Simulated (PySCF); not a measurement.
**SiH3 (SMILES [SiH3]): levels of theory compared**

Wanted: a comparison of 6 runs (UB3LYP/6-31G*, U-wB97M-V/cc-pVTZ, UB2PLYP/cc-pVTZ, UCAM-B3LYP/cc-pVTZ, UPBE/cc-pVTZ, UTPSS/cc-pVTZ) of SiH3. 

The calculation is run with PySCF 2.14.0.

1 further run of the same task is left out (set aside as unsound or not needed). Runs told in other sessions of the task aren't counted.

## 1. Starting point

SiH3: 4 atoms, total charge 0, spin state doublet. SMILES: `[SiH3]`. The Si1–H3 distance was set to 1.883 Å, away from the relaxed value.

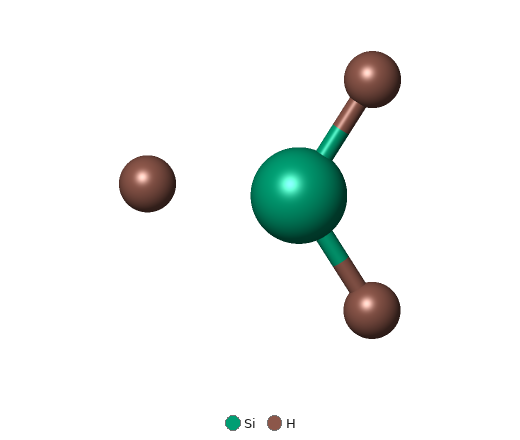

Viewed from a chosen angle; silicon teal, hydrogen brown.

## 2. The energy at UB3LYP/6-31G(d) (spherical functions) (run 1)

job.py

```python
from pyscf import gto, dft

molecule = gto.M(
    atom='''
Si   0.327028   0.395949  -0.162639
H    0.707578   1.076629   1.058091
H   -0.194960  -1.401590   0.043390
H   -0.478242   1.173559  -1.081489
''',
    max_memory=1860,
    spin=1,
    verbose=3,
    basis='6-31g*',
    charge=0,
)

mf = dft.UKS(molecule)
mf.xc = 'b3lyp'
mf.conv_tol = 1e-10
mf.grids.level = 5
mf.kernel()
if not mf.converged:
    mf = mf.newton().run(mf.mo_coeff, mf.mo_occ)

e_final = mf.e_tot
print('Final energy', e_final)
```

Command:

```bash
$ OMP_NUM_THREADS=1 python job.py
```

The log of the run:

```text
WARN: HOMO -0.158431067010758 >= LUMO -0.158431067010759

converged SCF energy = -291.196616223568  <S^2> = 0.75194389  2S+1 = 2.0019429
Final energy -291.1966162235682
```

Wall time 5.1 s (1 thread of AMD EPYC 7R43 (Zen 3), shared host); peak memory 0.2 GiB.

## 3. A single-point energy at U-wB97M-V/cc-pVTZ (run 2)

job.py

```python
from pyscf import gto, dft

mol = gto.Mole()
mol.atom = '''
Si     0.617993     0.748235    -0.307343
H      1.337129     2.034534     1.999502
H     -0.368421    -2.648621     0.081995
H     -0.903746     2.217705    -2.043718
'''
mol.max_memory = 1860
mol.spin = 1
mol.basis = 'cc-pvtz'
mol.verbose = 3
mol.unit = 'bohr'
mol.build()

mf = dft.UKS(mol)
mf.xc = 'wb97m-v'
mf.conv_tol = 1e-10
mf.grids.level = 5
mf.nlcgrids.level = 1
mf.kernel()
if not mf.converged:
    mf = mf.newton().run(mf.mo_coeff, mf.mo_occ)

e_final = mf.e_tot
print(f'total energy: {e_final:.8f} hartree')
```

Command:

```bash
$ OMP_NUM_THREADS=1 python job.py
```

The log of the run:

```text
converged SCF energy = -291.164694923911  <S^2> = 0.75131448  2S+1 = 2.001314
total energy: -291.16469492 hartree
```

Run time: 39 s. Hardware: 1 thread of AMD EPYC 7R43 (Zen 3), shared host; peak memory 0.4 GiB.

## 4. The energy at UB2PLYP/cc-pVTZ (run 3)

job.py

```python
from pyscf import gto, dft, mp

system = gto.M(
    atom=[
    ('Si', (0.327028, 0.395949, -0.162639)),
    ('H', (0.707578, 1.076629, 1.058091)),
    ('H', (-0.194960, -1.401590, 0.043390)),
    ('H', (-0.478242, 1.173559, -1.081489)),
],
    basis='cc-pvtz',
    charge=0,
    verbose=3,
    max_memory=1860,
    spin=1,
)

mf = dft.UKS(system)
mf.xc = '0.53*HF + 0.47*B88, 0.73*LYP'
mf.grids.level = 5
mf.conv_tol = 1e-10
mf.kernel()
if not mf.converged:
    mf = mf.newton().run(mf.mo_coeff, mf.mo_occ)

pt = mp.MP2(mf, frozen=5).run()
e_tot = mf.e_tot + 0.27 * pt.e_corr
print('PT2 part  %.8f' % (0.27 * pt.e_corr))
print('E = %.10f Eh' % e_tot)
```

Command:

```bash
$ OMP_NUM_THREADS=1 python job.py
```

The log of the run:

```text
WARN: HOMO -0.137389325421937 >= LUMO -0.137389325421938

converged SCF energy = -291.03716812599  <S^2> = 0.75357145  2S+1 = 2.0035683
E(UMP2) = -291.185619809423  E_corr = -0.148451683432896
E(SCS-UMP2) = -291.198935290718  E_corr = -0.161767164727372
PT2 part  -0.04008195
E = -291.0772500805 Eh
```

Run time: 11 s. Hardware: 1 thread of AMD EPYC 7R43 (Zen 3), shared host; peak memory 0.36 GiB.

Runs 4 to 5 aren't shown in full; the table further down has their settings and results.

## 5. A single-point energy at UTPSS/cc-pVTZ (run 6)

geometry.xyz

```xyz
4

Si     0.327028     0.395949    -0.162639
H      0.707578     1.076629     1.058091
H     -0.194960    -1.401590     0.043390
H     -0.478242     1.173559    -1.081489
```

calc.py

```python
from pyscf import gto, dft

molecule = gto.Mole()
molecule.atom = 'geometry.xyz'
molecule.verbose = 3
molecule.spin = 1
molecule.max_memory = 1860
molecule.basis = 'cc-pvtz'
molecule.build()

calc0 = dft.UKS(molecule)
calc0.xc = 'tpss'
calc0.grids.level = 5
calc0.conv_tol = 1e-10
calc0.kernel()
if not calc0.converged:
    calc0 = calc0.newton().run(calc0.mo_coeff, calc0.mo_occ)

energy = calc0.e_tot
print('Final energy', energy)
```

Command:

```bash
$ OMP_NUM_THREADS=1 python calc.py
```

The log of the run:

```text
WARN: HOMO -0.168430406720268 >= LUMO -0.168430406720269

converged SCF energy = -291.236946983422  <S^2> = 0.75358345  2S+1 = 2.0035802
Final energy -291.236946983422
```

Wall time 20 s (1 thread of AMD EPYC 7R43 (Zen 3), shared host); peak memory 0.4 GiB.

## 6. The series

```
run                                level  nlc grid  frozen core orbitals  energy (Eh)  dipole moment (D)  HOMO energy (eV)  LUMO energy (eV)  wall time
  1  UB3LYP/6-31G* (spherical functions)         –                     –  -291.196616               0.69             -5.79             -2.70      5.1 s
  2                    U-wB97M-V/cc-pVTZ         1                     –  -291.164695               0.63             -7.88             -0.74       39 s
  3                      UB2PLYP/cc-pVTZ         –                     5  -291.077250               0.66             -7.02             -1.15       11 s
  4                   UCAM-B3LYP/cc-pVTZ         –                     –  -291.206457               0.61             -7.32             -1.50       16 s
  5                         UPBE/cc-pVTZ         –                     –  -291.047839               0.54             -5.10             -3.32        9 s
  6                        UTPSS/cc-pVTZ         –                     –  -291.236947               0.60             -5.23             -3.26       20 s
```

## 7. Results

| quantity | value |
| --- | --- |
| run 6: total energy | -291.23695 Eh |
| run 6: dipole moment | 0.60 D |
| run 6: HOMO energy (highest over α and β) | -5.23 eV |
| run 6: LUMO energy (lowest over α and β) | -3.26 eV |
| run 6: ⟨S²⟩ | 0.754 |

In words: The dipole moment (its size) runs from 0.54 D (UPBE/cc-pVTZ) to 0.69 D (UB3LYP/6-31G*). The two ends differ in method and basis. Totals of different functionals can't be ranked against each other. All runs together took 99 s, the longest 39 s.
